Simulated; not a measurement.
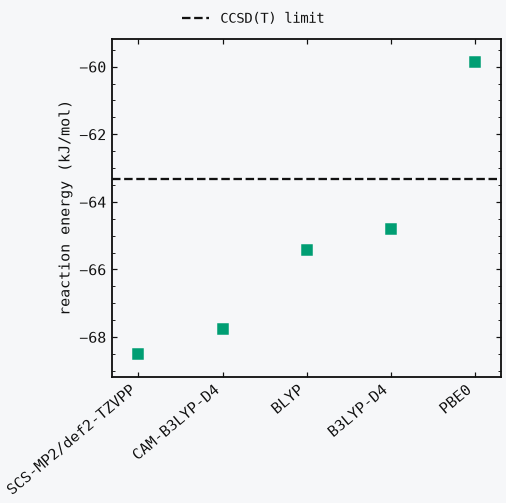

Electronic reaction energy of C₂H₈OSSi (CSC[SiH2]O) + C₂H₇N (CNC) → C₂H₉NOSi (CN(C)[SiH2]O) + C₂H₆S (CSC) (SMILES in brackets) at several levels (functionals in def2-TZVPP unless a basis is named), isolated molecules at PBE0-D4 triple-zeta geometries, minima by their frequencies, no zero-point or thermal terms. The line is frozen-core CCSD(T) at the basis limit (MP2 extrapolated from triple and quadruple zeta, plus CCSD(T) less MP2 in a smaller set). No dispersion term is added to BLYP and PBE0. The distance of SCS-MP2/def2-TZVPP to the limit includes basis error.

Question: Which level comes closest to the line (CCSD(T) limit), and which misses most?

Answer: Closest B3LYP-D4 (−64.8 kJ/mol), against −63.3 kJ/mol; farthest SCS-MP2/def2-TZVPP (−68.5 kJ/mol).

Question: What range do the values span, the line included?

Answer: From −68.5 kJ/mol (SCS-MP2/def2-TZVPP) to −59.9 kJ/mol (PBE0).

Caveats: one conformer of each flexible molecule.
